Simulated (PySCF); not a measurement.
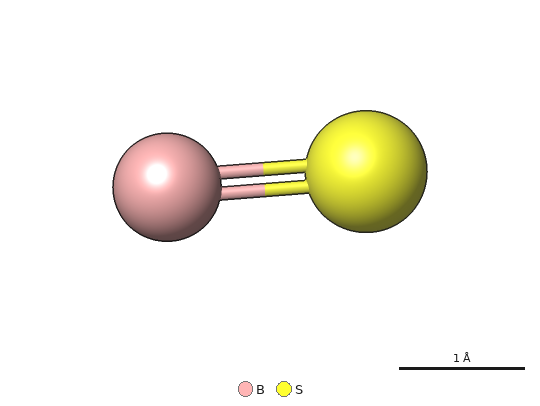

Source: calculation with PySCF.

Ball-and-stick drawing of a structure. Multiple sticks mark multiple bonds (one Kekulé form).

Charge 0, doublet.

Q: Give the formula.

A: BS, 2 atoms: 1 boron and 1 sulfur.

Q: Give a SMILES string for it.

A: [B]=S

Q: How many bonds of each kind are drawn?

A: 1 B–S.

Q: Which point group does it belong to?

A: C∞v.

Time and hardware: the PBE0-D3(BJ)/def2-SVP geometry optimisation behind this (2 atoms in its input) needed 1.4 s (wall time) on one thread (processor not recorded).
